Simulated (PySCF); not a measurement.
Run report: Si2H3SF, frequency calculation

The run: frequency calculation of Si2H3SF, SMILES F[SiH]1[SiH2]S1. Method and program: HF/MINAO, RHF, sfX2C, COSMO solvent water (PySCF 2.14.0).

The geometry was optimised with HF/MINAO symmetrised.

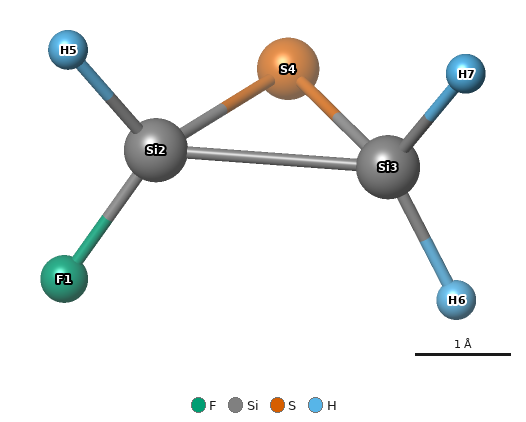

*The structure (ball-and-stick view, seen at a tilt; atoms are numbered from 1 in the order of the input).*

Input (run.py):
```python
import numpy
from pyscf import gto, solvent, symm
from pyscf.hessian import thermo

system = gto.M(
    atom='geometry.xyz',
    basis='minao',
    max_memory=1860,
    verbose=3,
)

hf = system.RHF()
hf = hf.x2c()
hf = hf.density_fit(auxbasis='def2-universal-jkfit')
hf = hf.PCM()
hf.with_solvent.method = 'COSMO'
hf.with_solvent.eps = 78.3553
hf.kernel()

e_tot = hf.e_tot
print('Final energy', e_tot)
hess = hf.Hessian().kernel()
modes = thermo.harmonic_analysis(system, hess)
print('frequencies (1/cm)', numpy.round(modes['freq_wavenumber'], 1))
symm.geom.TOLERANCE = 1e-3  # for the symmetry number
th = thermo.thermo(hf, modes['freq_au'], 298.15, 101325)
thermo.dump_thermo(system, th)
```

File geometry.xyz:
```
7

F     -2.145990     0.689557     0.452656
Si    -0.624950     0.755466    -0.374462
Si     1.475138     0.236820     0.786719
S      0.415598    -1.352221    -0.658072
H     -0.775434     1.674799    -1.684644
H      1.450218    -0.142589     2.343318
H      2.863404     0.838556     0.256901
```

Command:
```bash
OMP_NUM_THREADS=1 python run.py
```

Output:
```
WARN: PCM is an experimental feature. It is still in testing.
Features and APIs may be changed in the future.

converged SCF energy = -1078.48752002823
Final energy -1078.4875200282345
frequencies (1/cm) [ 149.4  176.3  291.7  367.1  399.8  444.3  496.7  512.7  626.7  690.
  740.7  785.2 2092.3 2101.4 2140.5]
temperature 298.1500 [K]
pressure 101325.00 [Pa]
Rotational constants [GHz] 4.41304 2.29266 1.74265
Symmetry number 1
Zero-point energy (ZPE) 0.02737 [Eh]   71863.717 [J/mol]
                           tot       elec      trans        rot        vib
Entropy [J/mol/K]       331.342      0.000    167.397    114.232     49.712
Cv [J/mol/K]             90.230      0.000     12.472     12.472     65.286
Cp [J/mol/K]             98.544      0.000     20.786     12.472     65.286
Internal energy [J/mol]                      3718.434   3718.434  81001.025
Internal energy [Eh]   -1078.45384  -1078.48752
Enthalpy [J/mol]                             6197.391   3718.434  81001.025
Enthalpy [Eh]          -1078.45289
Gibbs free energy [J/mol]                  -43712.126 -30339.908  66179.337
Gibbs free energy [Eh] -1078.49052
```

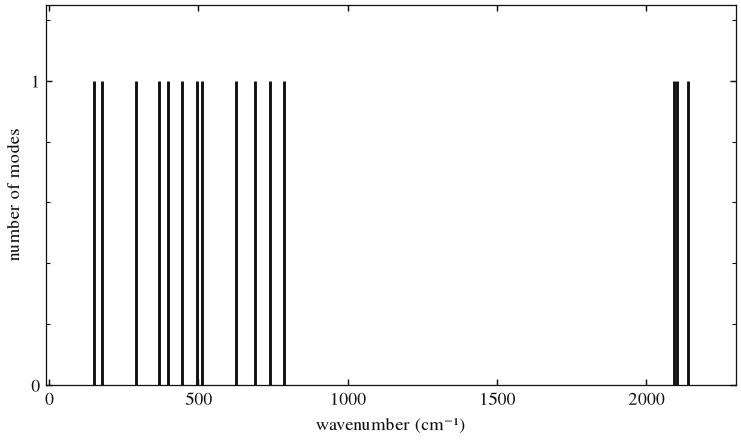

*Harmonic vibrational wavenumbers from the force constants; neighbouring modes closer than 9 cm⁻¹ are counted in one stick.*

15 modes from 149 to 2140 cm⁻¹, none imaginary.

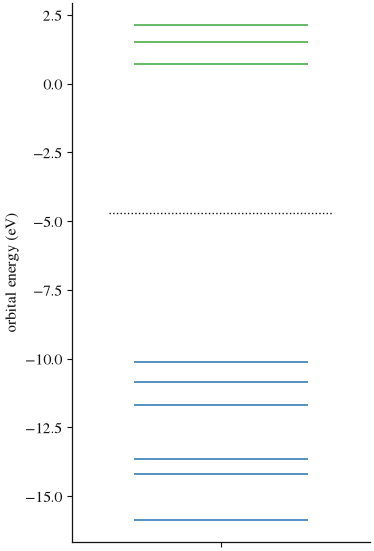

*Orbital energies near the frontier; the dotted line parts filled from empty levels, and levels within 0.02 eV of each other stand side by side.*

Highest filled −10.13 eV, lowest empty 0.73 eV, 10.86 eV apart.

Key numbers:

| quantity | value |
| --- | --- |
| outcome | converged |
| total energy | −1078.487520 hartree |
| solvation energy | −0.007966 hartree |
| basis functions | 35 |
| HOMO | −10.13 eV |
| LUMO | 0.73 eV |
| zero-point energy | 0.027371 hartree |
| dipole moment | 3.24 D |
| wavenumbers, lowest and highest | 149 and 2140 cm⁻¹ |
| hardware | 1 thread of Intel Xeon @ 2.50GHz (Skylake/Cascade Lake), 189 GiB of memory available, shared host |
| wall time | 4.2 min |
| peak memory | 0.47 GiB |
